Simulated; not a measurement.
# LiCr3: one candidate structure

Where does LiCr3 go from the start given, Cu3Au (L1_2) type (Pm-3m, No. 221)?

Program: an electronic-structure code. Level of theory: DFT PBE, scalar-relativistic, plane waves, PAW. These are calculated values, not measurements.

**1. The structure to begin with**

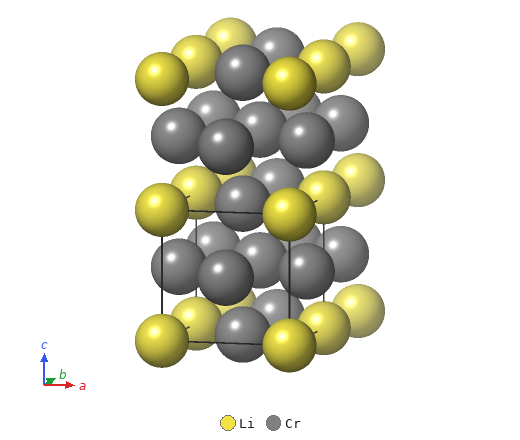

Start, viewed slightly off an axis; lithium yellow, chromium grey. 1×2×2 cells are drawn. Atoms on the faces are drawn again on the opposite ones.

Coordinates:

```xyz
4
Lattice="3.5887 0.0000 0.0000 0.0000 3.5887 0.0000 0.0000 0.0000 3.5887" Properties=species:S:1:pos:R:3 pbc="T T T"
Li    0.0000    0.0000    0.0000
Cr    0.0000    1.7943    1.7943
Cr    1.7943    0.0000    1.7943
Cr    1.7943    1.7943    0.0000
```

This is candidate A: Cu3Au (L1_2) type (Pm-3m, No. 221).

**2. A first look at the start (candidate A)**

Contents of input.yaml:

```yaml
crystal:
  lattice:
    - [3.5886738979, 0.0, 0.0]
    - [0.0, 3.5886738979, 0.0]
    - [0.0, 0.0, 3.5886738979]
  atoms:
    - { symbol: Li, position: [0.0, 0.0, 0.0] }
    - { symbol: Cr, position: [0.0, 0.5, 0.5], spin: 3.0 }
    - { symbol: Cr, position: [0.5, 0.0, 0.5], spin: 3.0 }
    - { symbol: Cr, position: [0.5, 0.5, 0.0], spin: 3.0 }
basis:
  ecutwfc: 420
kpoints:
  mp_grid: { grid: [6, 6, 6] }
hamiltonian:
  xc: pbe
scf:
  occupations: { method: gaussian, width: 0.1 }
  lower_state_search: "off"
output:
  forces: true
  stress: true
  eigenvalues: true
  populations: true
magnetization:
  spin_polarized: true
```

Command:

```console
dft run input.yaml --threads 1 --pin off --max-ram 2560MiB --backend cpu --events-out ev --progress --plain --runs-dir out
```

The log of the run (excerpt; [...] marks lines left out):

```text
Warning: RAYON_NUM_THREADS=1 ignored (pool sized by the plan → 1); use --threads N
[...]
Pseudopotentials: kind: paw
Pseudopotential: Li, paw, valence charge 3, recommended cutoff 420 eV (normal), Li.paw
Pseudopotential: Cr, paw, valence charge 14, recommended cutoff 420 eV (normal), Cr.paw
Functional definition: PBE
[...]
Crystal: 4 atoms, lattice volume = 46.217 Å³
Basis set: ecut = 420 eV, 895 PW (Γ), exchange–correlation on 48×48×48 points (8 copies of the dense FFT grid, shifted against one another)
Bands: 33, of which v1, the nominal top of the filled ones, is band 23 counted from 1 (22 counted from 0)
Symmetry: 48 space group operations
Space group: Pm-3m (ITA 221), of the structure as read, at distance tolerance 3.6e-5 Å
Magnetic group: BNS 221.92 (UNI 1594), of the structure as read, at distance tolerance 3.6e-5 Å
k-points: 20 of 216
[...]
WARN: the starting moments were not kept: the SCF closed with an absolute magnetisation of 1.0e-6 μB, where they sum to 9 μB in size (3 sites). That is at most 0.1 of that sum. Measured as dr2_m measures the in/out step, that magnetisation stands 1.8e-13 eV from none, at or under the [...]
Free energy (F): -10335.777653 eV
[...]
E sigma→0 (E₀):  -10335.772097 eV
Entropy (-TS):   -0.011112 eV (-2.778 meV/atom)
Fermi energy:    14.946553 eV
[...]
--- Forces (eV/Å), atoms counted from 1 ---
  atom   1  Li    -0.00000000     0.00000000     0.00000000
  atom   2  Cr     0.00000000     0.00000000    -0.00000000
  atom   3  Cr     0.00000000    -0.00000000     0.00000000
  atom   4  Cr    -0.00000000    -0.00000000     0.00000000
[...]
--- Stress (GPa, compression-positive) ---
       -1.682995       0.000000      -0.000000
       -0.000000      -1.682995       0.000000
        0.000000       0.000000      -1.682995
  P = ⅓ Tr σ = -1.6830 GPa (-16.830 kbar)
--- Band table (eV; the first three rows and the last of 40) ---
[...]
--- Löwdin populations: 4 sites ---
  site symbol       q [e]    m [muB]
     0     Li      2.5122     0.0000
     1     Cr     14.0360     0.0000
     2     Cr     14.0360     0.0000
     3     Cr     14.0360     0.0000
  spilling = 0.008439 (of n_electrons = 45.000000)
```

It took 11 s on 1 thread of Intel Xeon Platinum 8259CL at 2.50GHz (Skylake/Cascade Lake), shared host; peak memory 0.39 GiB.

By site:

| atom | Löwdin electrons |
| --- | --- |
| Li1 | 2.51 |
| Cr2 | 14.04 |
| Cr3 | 14.04 |
| Cr4 | 14.04 |

The Löwdin counts miss 0.38 of the 45 electrons, which the atomic orbitals do not span, so they are no charges.

Read-out: pressure -1.7 GPa, largest force 0.00 eV/Å, gap on this mesh none (metal). The gap decides the next run's mesh: 14×14×14 points.

**3. Full relaxation (candidate A)**

Contents of input.yaml:

```yaml
crystal:
  lattice:
    - [3.5886738979, 0.0, 0.0]
    - [0.0, 3.5886738979, 0.0]
    - [0.0, 0.0, 3.5886738979]
  atoms:
    - { symbol: Li, position: [0.0, 0.0, 0.0] }
    - { symbol: Cr, position: [0.0, 0.5, 0.5] }
    - { symbol: Cr, position: [0.5, 0.0, 0.5] }
    - { symbol: Cr, position: [0.5, 0.5, 0.0] }
basis:
  ecutwfc: 420
kpoints:
  mp_grid: { grid: [14, 14, 14] }
hamiltonian:
  xc: pbe
scf:
  occupations: { method: gaussian, width: 0.1 }
output:
  forces: true
  stress: true
  eigenvalues: true
relax:
  adjacent_minimum: "off"
  f_tol: 0.01
  max_steps: 80
  cell: { stress_tol: 0.05 }
```

Command:

```console
dft run input.yaml --threads 1 --pin off --max-ram 2560MiB --backend cpu --events-out ev --progress --plain --runs-dir out
```

The log of the run:

```text
Warning: RAYON_NUM_THREADS=1 ignored (pool sized by the plan → 1); use --threads N
Engine: dft, x86_64-unknown-linux-gnu
Pseudopotentials: kind: paw
Pseudopotential: Li, paw, valence charge 3, recommended cutoff 420 eV (normal), Li.paw
Pseudopotential: Cr, paw, valence charge 14, recommended cutoff 420 eV (normal), Cr.paw
Functional definition: PBE
  parameter kappa = 0.804
  parameter beta = 0.06672455060314922
  exchange = pbe_x(kappa = kappa, mu = beta*pi^2/3)
  correlation = pbe_c(beta = beta)
Crystal: 4 atoms, lattice volume = 46.217 Å³
Basis set: ecut = 420 eV, 895 PW (Γ), exchange–correlation on 48×48×48 points (8 copies of the dense FFT grid, shifted against one another)
Bands: 27, of which v1, the nominal top of the filled ones, is band 23 counted from 1 (22 counted from 0)
Symmetry: 48 space group operations
Space group: Pm-3m (ITA 221), of the structure as read, at distance tolerance 3.6e-5 Å
k-points: 120 of 2744
Non-local potential: Li, projectors of the file, l = 0: 3, l = 1: 2, l = 2: 1
Non-local potential: Cr, projectors of the file, l = 0: 3, l = 1: 2, l = 2: 3, l = 3: 1
PAW form: soft (Blöchl's): semilocal exchange-correlation on the pseudo side does not see the compensation charge
PAW one-centre angular grid: Li, 110 points (default); XC on 64 Gauss nodes
PAW one-centre angular grid: Cr, 590 points (default); XC on 64 Gauss nodes
Initial density: superposition of atomic densities (neutral atoms: chi_scale 0, normalization atom), corrected by the library's trained network
Initial wavefunctions: pseudopotential atomic-orbital guess
Functional: x = pbe(κ = 0.804, μ = 0.2195149727645171), c = pbe(β = 0.06672455060314922)
SCF iter   1: F=—  HF=-10335.752405 eV  |F-HF|=—  |Δ(HF+E_count)|=         —  Δρ=6.83e-3  dr2=1.48e-2  ethr=1.77e-3  ⟨swp⟩=3.1  Hψ=9812  notcnv=0
preconditioner: auto → Kerker (q_TF=auto, 2.716 Å⁻¹)  [metal: Δε(μ)=0.010 eV  Ē_g=2.875 eV  σ=0.100 eV  W_gap=0.06  n_scr=18 (ndim 8)  ℏωp=23.8 eV  f_vac=0.000  D(μ)=3.06/eV (n_scr^D=26)]
SCF iter   2: F=—  HF=-10335.749225 eV  |F-HF|=—  |Δ(HF+E_count)|=   3.18e-3  Δρ=2.56e-3  dr2=1.86e-3  ethr=3.29e-5  ⟨swp⟩=2.6  Hψ=5368  notcnv=0  defer=1
SCF iter   3: F=—  HF=-10335.748932 eV  |F-HF|=—  |Δ(HF+E_count)|=   2.93e-4  Δρ=1.06e-3  dr2=4.83e-4  ethr=4.14e-6  ⟨swp⟩=2.1  Hψ=4214  notcnv=0  defer=1
SCF iter   4: F=—  HF=-10335.748854 eV  |F-HF|=—  |Δ(HF+E_count)|=   7.79e-5  Δρ=3.74e-4  dr2=6.04e-5  ethr=1.07e-6  ⟨swp⟩=2.0  Hψ=4289  notcnv=0  defer=1
SCF iter   5: F=—  HF=-10335.748956 eV  |F-HF|=—  |Δ(HF+E_count)|=   1.02e-4  Δρ=9.36e-5  dr2=3.72e-6  ethr=1.34e-7  ⟨swp⟩=2.0  Hψ=5350  notcnv=0  defer=1
SCF iter   6: F=—  HF=-10335.748956 eV  |F-HF|=—  |Δ(HF+E_count)|=   3.30e-7  Δρ=4.36e-5  dr2=8.54e-7  ethr=8.27e-9  ⟨swp⟩=2.0  Hψ=5391  notcnv=0  defer=1
SCF iter   7: F=-10335.748956 eV  HF=-10335.748956 eV  |F-HF|=5.50e-9  |Δ(HF+E_count)|=   1.63e-7  Δρ=6.58e-6  dr2=1.82e-8  ethr=2.22e-10  ⟨swp⟩=3.0  Hψ=11129  notcnv=0
SCF 1 converged in 7 iterations: F = -10335.748956 eV  dr2 = 1.82e-8
relax step   1: F+E_penalty+E_count = -10335.74895569 eV  Δ(F+E_penalty+E_count) = +0.000e0 eV  max|allowed force component| = 5.055e-29 eV/Å  Δτ_max = 0.0000 Å  P = -1.649 GPa  Ω = 46.217 Å³  (7 SCF iters, dr2 threshold 1.00e-7 eV, accepted)
Crystal: 4 atoms, lattice volume = 45.864 Å³
Initial density: handed on by an earlier stage of this run
Initial wavefunctions: those handed on with the density
iter 1 solved again at ethr=2.01e-6 eV; its pass at ethr=3.10e-3 eV (dr2=9.04e-4 eV) is discarded
SCF iter   1: F=—  HF=-10335.751361 eV  |F-HF|=—  |Δ(HF+E_count)|=         —  Δρ=1.35e-3  dr2=9.17e-4  ethr=2.01e-6  ⟨swp⟩=1.8  Hψ=15358  notcnv=0
preconditioner: auto → Kerker (q_TF=auto, 2.720 Å⁻¹)  [metal: Δε(μ)=0.009 eV  Ē_g=2.884 eV  σ=0.100 eV  W_gap=0.05  n_scr=18 (ndim 8)  ℏωp=23.9 eV  f_vac=0.000  D(μ)=3.13/eV (n_scr^D=32)]
SCF iter   2: F=—  HF=-10335.751191 eV  |F-HF|=—  |Δ(HF+E_count)|=   1.71e-4  Δρ=4.08e-4  dr2=6.02e-5  ethr=2.01e-6  ⟨swp⟩=2.0  Hψ=4286  notcnv=0
SCF iter   3: F=—  HF=-10335.751320 eV  |F-HF|=—  |Δ(HF+E_count)|=   1.29e-4  Δρ=2.18e-4  dr2=2.01e-5  ethr=1.34e-7  ⟨swp⟩=2.6  Hψ=4359  notcnv=0
SCF iter   4: F=—  HF=-10335.751322 eV  |F-HF|=—  |Δ(HF+E_count)|=   2.02e-6  Δρ=6.23e-5  dr2=1.24e-6  ethr=4.46e-8  ⟨swp⟩=2.0  Hψ=4377  notcnv=0
iter 5 did not close the SCF: its close was put off for the readings that it lacked (scf_convergence_deferred on its scf_iter line)
SCF iter   5: F=-10335.751321 eV  HF=-10335.751321 eV  |F-HF|=8.48e-8  |Δ(HF+E_count)|=   3.25e-7  Δρ=1.37e-5  dr2=1.30e-7  ethr=2.75e-9  ⟨swp⟩=2.0  Hψ=4314  notcnv=0
SCF iter   6: F=-10335.751321 eV  HF=-10335.751321 eV  |F-HF|=2.21e-9  |Δ(HF+E_count)|=   2.53e-8  Δρ=2.60e-6  dr2=4.08e-9  ethr=2.89e-10  ⟨swp⟩=2.1  Hψ=9198  notcnv=0
SCF 2 converged in 6 iterations: F = -10335.751321 eV  dr2 = 4.08e-9
relax step   2: F+E_penalty+E_count = -10335.75132131 eV  Δ(F+E_penalty+E_count) = -2.366e-3 eV  max|allowed force component| = 4.186e-29 eV/Å  Δτ_max = 0.0000 Å  P = -0.383 GPa  Ω = 45.864 Å³  energy of the carried Pulay correction = +1.156e-4 eV  (6 SCF iters, dr2 threshold 4.00e-7 eV, accepted)
Crystal: 4 atoms, lattice volume = 45.758 Å³
iter 1 solved again at ethr=1.80e-7 eV; its pass at ethr=3.10e-3 eV (dr2=8.09e-5 eV) is discarded
SCF iter   1: F=—  HF=-10335.751360 eV  |F-HF|=—  |Δ(HF+E_count)|=         —  Δρ=4.04e-4  dr2=8.22e-5  ethr=1.80e-7  ⟨swp⟩=2.5  Hψ=16163  notcnv=0
preconditioner: auto → Kerker (q_TF=auto, 2.721 Å⁻¹)  [metal: Δε(μ)=0.001 eV  Ē_g=2.887 eV  σ=0.100 eV  W_gap=0.01  n_scr=18 (ndim 8)  ℏωp=23.9 eV  f_vac=0.000  D(μ)=3.13/eV (n_scr^D=32)]
SCF iter   2: F=—  HF=-10335.751481 eV  |F-HF|=—  |Δ(HF+E_count)|=   1.21e-4  Δρ=1.22e-4  dr2=5.50e-6  ethr=1.80e-7  ⟨swp⟩=2.0  Hψ=4285  notcnv=0
SCF iter   3: F=—  HF=-10335.751481 eV  |F-HF|=—  |Δ(HF+E_count)|=   2.32e-7  Δρ=6.56e-5  dr2=1.84e-6  ethr=1.22e-8  ⟨swp⟩=2.6  Hψ=4359  notcnv=0
iter 4 did not close the SCF: its close was put off for the readings that it lacked (scf_convergence_deferred on its scf_iter line)
SCF iter   4: F=-10335.751481 eV  HF=-10335.751481 eV  |F-HF|=6.48e-8  |Δ(HF+E_count)|=   1.67e-7  Δρ=1.85e-5  dr2=1.12e-7  ethr=4.08e-9  ⟨swp⟩=2.0  Hψ=4377  notcnv=0
iter 5 did not close the SCF: its close was put off for the readings that it lacked (scf_convergence_deferred on its scf_iter line)
SCF iter   5: F=-10335.751481 eV  HF=-10335.751481 eV  |F-HF|=7.44e-9  |Δ(HF+E_count)|=   2.98e-8  Δρ=4.06e-6  dr2=1.17e-8  ethr=2.48e-10  ⟨swp⟩=2.0  Hψ=4317  notcnv=0
SCF iter   6: F=-10335.751481 eV  HF=-10335.751481 eV  |F-HF|=1.96e-10  |Δ(HF+E_count)|=   2.29e-9  Δρ=7.88e-7  dr2=3.61e-10  ethr=2.60e-11  ⟨swp⟩=1.1  Hψ=8064  notcnv=0
SCF 3 converged in 6 iterations: F = -10335.751481 eV  dr2 = 3.61e-10
relax step   3: F+E_penalty+E_count = -10335.75148101 eV  Δ(F+E_penalty+E_count) = -1.597e-4 eV  max|allowed force component| = 8.373e-30 eV/Å  Δτ_max = 0.0000 Å  P = +0.006 GPa  Ω = 45.758 Å³  energy of the carried Pulay correction = +1.505e-4 eV  (6 SCF iters, dr2 threshold 3.67e-7 eV, accepted)
Initial wavefunctions: pseudopotential atomic-orbital guess (no wavefunctions were taken with the density)
iter 1 solved again at ethr=6.05e-9 eV; its pass at ethr=3.10e-3 eV (dr2=2.72e-6 eV) is discarded
SCF iter   1: F=—  HF=-10335.751202 eV  |F-HF|=—  |Δ(HF+E_count)|=         —  Δρ=1.19e-5  dr2=7.31e-9  ethr=6.05e-9  ⟨swp⟩=3.1  Hψ=18872  notcnv=0
preconditioner: auto → Kerker (q_TF=auto, 2.721 Å⁻¹)  [metal: Δε(μ)=0.004 eV  Ē_g=2.886 eV  σ=0.100 eV  W_gap=0.02  n_scr=18 (ndim 8)  ℏωp=23.9 eV  f_vac=0.000  D(μ)=3.14/eV (n_scr^D=32)]
SCF iter   2: F=—  HF=-10335.751339 eV  |F-HF|=—  |Δ(HF+E_count)|=   1.37e-4  Δρ=5.87e-6  dr2=2.05e-9  ethr=1.62e-11  ⟨swp⟩=2.0  Hψ=5968  notcnv=0
SCF iter   3: F=—  HF=-10335.751339 eV  |F-HF|=—  |Δ(HF+E_count)|=   4.95e-9  Δρ=2.10e-6  dr2=3.68e-10  ethr=4.55e-12  ⟨swp⟩=2.5  Hψ=5511  notcnv=0
iter 4 did not close the SCF: its close was put off for the readings that it lacked (scf_convergence_deferred on its scf_iter line)
SCF iter   4: F=-10335.751339 eV  HF=-10335.751339 eV  |F-HF|=2.91e-11  |Δ(HF+E_count)|=  7.19e-10  Δρ=2.49e-7  dr2=3.55e-11  ethr=1.00e-12  ⟨swp⟩=3.0  Hψ=6353  notcnv=0
iter 5 did not close the SCF: its close was put off for the readings that it lacked (scf_convergence_deferred on its scf_iter line)
SCF iter   5: F=-10335.751339 eV  HF=-10335.751339 eV  |F-HF|=1.82e-12  |Δ(HF+E_count)|=  1.27e-11  Δρ=1.38e-7  dr2=9.26e-12  ethr=1.00e-12  ⟨swp⟩=1.0  Hψ=3240  notcnv=0
iter 6 did not close the SCF: its close was put off for the readings that it lacked (scf_convergence_deferred on its scf_iter line)
SCF iter   6: F=-10335.751339 eV  HF=-10335.751339 eV  |F-HF|=3.64e-12  |Δ(HF+E_count)|=  1.82e-12  Δρ=7.43e-8  dr2=2.48e-12  ethr=1.00e-12  ⟨swp⟩=1.0  Hψ=3240  notcnv=0
iter 7 did not close the SCF: its close was put off for the readings that it lacked (scf_convergence_deferred on its scf_iter line)
SCF iter   7: F=-10335.751339 eV  HF=-10335.751339 eV  |F-HF|=0.00e0  |Δ(HF+E_count)|=    0.00e0  Δρ=2.52e-8  dr2=2.58e-13  ethr=1.00e-12  ⟨swp⟩=1.0  Hψ=3240  notcnv=0
SCF iter   8: F=-10335.751339 eV  HF=-10335.751339 eV  |F-HF|=1.82e-12  |Δ(HF+E_count)|=  1.82e-12  Δρ=8.24e-9  dr2=2.01e-14  ethr=1.00e-12  ⟨swp⟩=1.1  Hψ=6975  notcnv=0
SCF 4 converged in 8 iterations: F = -10335.751339 eV  dr2 = 2.01e-14
relax step   4: F+E_penalty+E_count = -10335.75133911 eV  Δ(F+E_penalty+E_count) = +1.419e-4 eV  max|allowed force component| = 1.546e-29 eV/Å  Δτ_max = 0.0000 Å  P = +0.003 GPa  Ω = 45.758 Å³  stress off target by 2.99e-3 GPa  SCF on the basis re-selected at this cell (its energy is not comparable with the rows above)  (8 SCF iters)
basis re-selected at this cell: Δ(F+E_penalty+E_count) = +1.419e-4 eV, ΔP = -0.003 GPa vs the last step (what re-selecting the basis moved, of the pressure what is left beyond the Pulay correction that the steps carried, after the strain that the cell walked since its last selection, with what the two solves' SCF thresholds leave and, on support functions, any second-order correction that the steps lacked; it is no measure of the basis error at this ecutwfc). This SCF's stress stands 2.99e-3 GPa from its target on what of the cell is left free (relax.cell.stress_tol is 5.00e-2 GPa) and its largest allowed force component is 1.55e-29 eV/Å (relax.f_tol is 1.00e-2 eV/Å): within both
SCF converged after 8 iterations
Free energy (F): -10335.751339 eV
Harris-Foulkes:  -10335.751339 eV  (|F-HF|=1.82e-12)
Internal energy: -10335.735649 eV  (E = F + TS)
E sigma→0 (E₀):  -10335.743494 eV
Entropy (-TS):   -0.015690 eV (-3.923 meV/atom)
Fermi energy:    15.172682 eV
--- Per-component energies (eV) ---
  E_band       = -639.863572
  E_kinetic    = 1053.513417
  E_local      = -4330.202767  (includes V_loc(G=0)·N_el)
  E_nonlocal   = 205.978829
  E_hartree    = 1856.696730
  E_xc         = -429.985433
  E_vxc        = -548.643855  (∫ρ·V_xc dr)
  E_paw        = -3607.603205  (= ΣΔE_a)
  E_vpaw       = -733.903838  (= ΣTr[D̂ρ^β])
  E_aug_tail   = 0.001185  (compensation charges beyond the density's cutoff)
  E_ewald      = -5084.134404
  E_smearing   = -0.015690  (= −TS)
  E_closure    = 0.000000  (closes the sum)
  Σ components = -10335.751339   (vs F -10335.751339, Δ=0.00e0)
--- Forces (eV/Å), atoms counted from 1 ---
  atom   1  Li    -0.00000000    -0.00000000     0.00000000
  atom   2  Cr    -0.00000000    -0.00000000     0.00000000
  atom   3  Cr     0.00000000    -0.00000000     0.00000000
  atom   4  Cr    -0.00000000    -0.00000000     0.00000000
  max |Σ_I F_I| component: 1.92e-29 eV/Å
--- Stress (GPa, compression-positive) ---
        0.002991       0.000000      -0.000000
        0.000000       0.002991       0.000000
       -0.000000       0.000000       0.002991
  P = ⅓ Tr σ = 0.0030 GPa (0.030 kbar)
--- Band table (eV; the first three rows and the last of 120) ---
  k-point 0: bands = ["-56.3353", "-56.1351", "-56.1351", "-28.7845", "-27.9005", "-27.9005", "-27.9005", "-27.5033", "-27.5033", "-27.5033", "-27.2749", "-27.2749", "-27.2749", "8.3936", "11.1138", "12.6221", "12.6221", "12.6593", "12.6593", "12.6593", "15.9731", "15.9731", "15.9731", "17.0474", "17.0474", "17.7516", "18.1033"]
  k-point 1: bands = ["-56.3331", "-56.1373", "-56.1351", "-28.7855", "-27.8960", "-27.8960", "-27.8928", "-27.5048", "-27.5048", "-27.5040", "-27.2832", "-27.2782", "-27.2782", "8.4556", "11.1531", "12.6053", "12.6746", "12.6772", "12.6859", "12.6859", "15.9124", "15.9124", "15.9470", "16.9901", "17.0487", "17.7095", "17.7240"]
  k-point 2: bands = ["-56.3265", "-56.1438", "-56.1350", "-28.7885", "-27.8828", "-27.8828", "-27.8699", "-27.5093", "-27.5093", "-27.5058", "-27.3073", "-27.2875", "-27.2875", "8.6383", "11.2666", "12.5552", "12.7290", "12.7643", "12.7643", "12.8283", "15.7437", "15.7437", "15.8727", "16.8236", "17.0507", "17.2711", "17.2711"]
  k-point 119: bands = ["-56.2002", "-56.2002", "-56.2002", "-28.7812", "-28.1255", "-27.8432", "-27.8432", "-27.8432", "-27.2956", "-27.2956", "-27.2943", "-27.2943", "-27.2943", "11.9522", "12.1412", "12.1412", "12.1412", "14.5938", "14.5938", "14.5938", "15.6896", "15.6896", "15.6896", "15.8770", "15.8770", "15.8770", "16.1267"]
--- Relaxed structure (3 steps of the walk, 3 accepted, 1 SCFs on fresh bases) ---
  F+E_penalty+E_count = -10335.75133911 eV   max|allowed force component| = 1.546e-29 eV/Å   (the final SCF, on the basis selected at the relaxed cell)
  cell:  # Å, volume = 45.7576 Å³
    - [3.5767435929498577, -2.196763842816691e-34, 3.209883240645393e-35]
    - [-2.196763842816691e-34, 3.5767435929498577, 0.0]
    - [3.209883240645393e-35, 0.0, 3.576743592949858]
  atoms:
    - { symbol: Li, position: [1.9566056400084504e-36, -8.73484660662993e-38, -2.445757050078566e-37] }
    - { symbol: Cr, position: [1.956605640055227e-36, 0.5, 0.5] }
    - { symbol: Cr, position: [0.5, -8.734846608460441e-38, 0.5] }
    - { symbol: Cr, position: [0.5, 0.5, 3.144544778670993e-37] }
```

It took 42 s on 1 thread of Intel Xeon Platinum 8259CL at 2.50GHz (Skylake/Cascade Lake), shared host; peak memory 0.48 GiB.

The steps of the relaxation:

| step | energy from step 1 (eV/cell) | largest force component (eV/Å) | pressure (GPa) | volume (Å³) |
| --- | --- | --- | --- | --- |
| 1 | 0.0000 | 0.0000 | -1.65 | 46.22 |
| 2 | -0.0024 | 0.0000 | -0.38 | 45.86 |
| 3 | -0.0025 | 0.0000 | 0.01 | 45.76 |
| 4 | -0.0024 | 0.0000 | 0.00 | 45.76 |

Step 1 is the start. Step 4 repeats the geometry before it on a plane-wave basis chosen anew for that cell, so its energy need not be comparable with the rows above.

|  | before | after | change |
| --- | --- | --- | --- |
| a (Å) | 3.589 | 3.577 | -0.3 % |
| b (Å) | 3.589 | 3.577 | -0.3 % |
| c (Å) | 3.589 | 3.577 | -0.3 % |
| volume (Å³/atom) | 11.55 | 11.44 | -1.0 % |
| shortest distance (Å) | 2.538 | 2.529 | -0.3 % |
| space group (0.01 Å) | Pm-3m | Pm-3m | same |

Forces and stress were held to the start's 48 operations: a distortion of lower symmetry was not tested.

**4. Variant: mixing.algorithm msr1, mixing.beta 0.7**

Contents of input.yaml:

```yaml
crystal:
  lattice:
    - [3.5767435929, 0.0, 0.0]
    - [0.0, 3.5767435929, 0.0]
    - [0.0, 0.0, 3.5767435929]
  atoms:
    - { symbol: Li, position: [0.0, 0.0, 0.0] }
    - { symbol: Cr, position: [0.0, 0.5, 0.5] }
    - { symbol: Cr, position: [0.5, 0.0, 0.5] }
    - { symbol: Cr, position: [0.5, 0.5, 0.0] }
basis:
  ecutwfc: 420
kpoints:
  mp_grid: { grid: [14, 14, 14] }
hamiltonian:
  xc: pbe
scf:
  occupations: { method: gaussian, width: 0.1 }
  mixing: { algorithm: msr1, beta: 0.7 }
output:
  forces: true
  eigenvalues: true
  stress: true
```

Command:

```console
dft run input.yaml --threads 1 --pin off --max-ram 2560MiB --backend cpu --events-out ev --progress --plain --runs-dir out
```

The log of the run (excerpt; [...] marks lines left out):

```text
Warning: RAYON_NUM_THREADS=1 ignored (pool sized by the plan → 1); use --threads N
[...]
Pseudopotentials: kind: paw
Pseudopotential: Li, paw, valence charge 3, recommended cutoff 420 eV (normal), Li.paw
Pseudopotential: Cr, paw, valence charge 14, recommended cutoff 420 eV (normal), Cr.paw
Functional definition: PBE
[...]
Crystal: 4 atoms, lattice volume = 45.758 Å³
[...]
--- Forces (eV/Å), atoms counted from 1 ---
  atom   1  Li    -0.00000000     0.00000000     0.00000000
  atom   2  Cr     0.00000000     0.00000000     0.00000000
  atom   3  Cr     0.00000000    -0.00000000     0.00000000
  atom   4  Cr     0.00000000     0.00000000     0.00000000
[...]
--- Stress (GPa, compression-positive) ---
        0.002680       0.000000      -0.000000
        0.000000       0.002680       0.000000
        0.000000       0.000000       0.002680
  P = ⅓ Tr σ = 0.0027 GPa (0.027 kbar)
--- Band table (eV; the first three rows and the last of 120) ---
[...]
```

It took 15 s on 1 thread of Intel Xeon Platinum 8259CL at 2.50GHz (Skylake/Cascade Lake), shared host; peak memory 0.45 GiB.

| run | ending | energy change | pressure (GPa) | gap (eV) | force (eV/Å) | cycles | time |
| --- | --- | --- | --- | --- | --- | --- | --- |
| step 3 | converged | 0 | 0.0 | 0.00 | 0.00 | - | 42 s |
| variant | converged | 0.0 meV/atom | 0.0 | 0.00 | 0.00 | 7 | 15 s |

The changed mixing doesn't alter the result here (within 0.5 meV/atom).

(Continued in part 2 of 3.)
